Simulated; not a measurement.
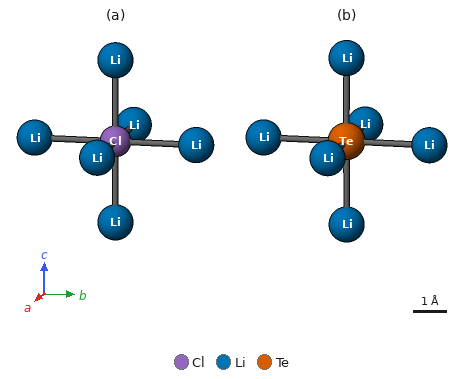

Left: perfect LiCl. Right: the same region with one point defect, after relaxing the atoms in a supercell of 64 sites. Style: ball-and-stick. Shown: the atoms within 3.3 Å of one point, slightly off an axis.

Theory: DFT, HSE06, PAW, plane waves. Set-up: plane-wave cutoff 420 eV; k-point mesh 1 × 1 × 1; mesh shifted by (0.25, 0.25, 0.25); no spin polarisation. Fermi-Dirac smearing of 0.01 eV. A uniform background neutralises the charged cell. The axes drawn are those of the host's conventional cell.

What kind of defect was made?

A chlorine atom is replaced by tellurium.

The charge state of the cell is −1.

What does the relaxation do around it?

In the host the Cl atom has 6 Li at 2.53 Å; the Te atom ends with 6 Li at 2.60 Å. Of the host's atoms, a chlorine atom moves furthest from its site, by 0.12 Å.

Limits of the set-up: the cell is charged, on a uniform background, and energies carry no finite-size correction.

Cost: the HSE06 relaxation behind this (64 atoms in its input) took 13 s of wall time on one NVIDIA GB200 GPU, with 8 threads of Arm Neoverse V2. The machine was shared, and the program was a development build.
